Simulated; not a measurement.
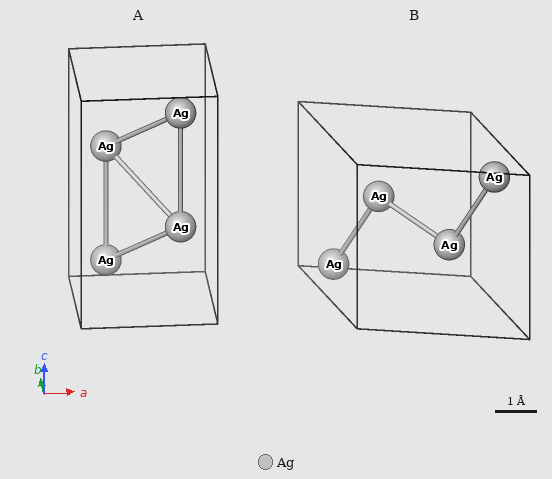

Two geometries of crystalline Ag (built on the alpha-gallium_64 type) (coarse preliminary run), drawn at one scale. One is the start of a relaxation, the other its converged end. The picture is a ball-and-stick view of the cell of the calculation, seen from a free direction.

Computed with DFT PBE, scalar-relativistic, plane waves, PAW. Settings: plane-wave cutoff 420 eV; k-point mesh 4 × 4 × 4; occupations gaussian; smearing width 0.1 eV; no spin polarisation; cell and atoms relaxed; force threshold 0.04 eV/Å; at most 70 steps.

### Which of the two is the end point?

Structure A is the relaxed one. Case: alpha-gallium type (Cmce, No. 64). The largest moves relative to the cell, 0.55 Å, are those of Ag atoms. Cell: a = b 4.347 → 3.414 Å (−21.5 %), c 4.424 → 6.133 Å (+38.6 %), γ 118.9° → 90.0°. Volume −2.3 %. Among the contacts that change: Ag–Ag 5.250 → 2.860 Å, Ag–Ag 4.040 → 2.860 Å, Ag–Ag 2.387 → 2.860 Å, Ag–Ag 2.650 → 3.067 Å. New bonds form: Ag–Ag (4.04 → 2.86 Å), Ag–Ag (5.25 → 2.86 Å). The space group (tolerance 0.01 Å) goes from Cmce (No. 64) to I4/mmm (No. 139). After 20 accepted moves (24 points after the start) the energy has fallen by 647 meV per atom. The largest force component goes from 1.5 to 0.00024 eV/Å. The pressure goes from 21.10 to 0.05 GPa. The line search rejected the trial steps at points 19, 22 of the run. The SCF was repeated twice at an unchanged geometry on a basis and grid sized afresh for the cell, which shifted the energy by 41.3 meV per atom at most.

The PBE cell relaxation behind this (4 atoms in its input) took 2.1 min of wall time on one thread (processor not recorded). The program was a development build.
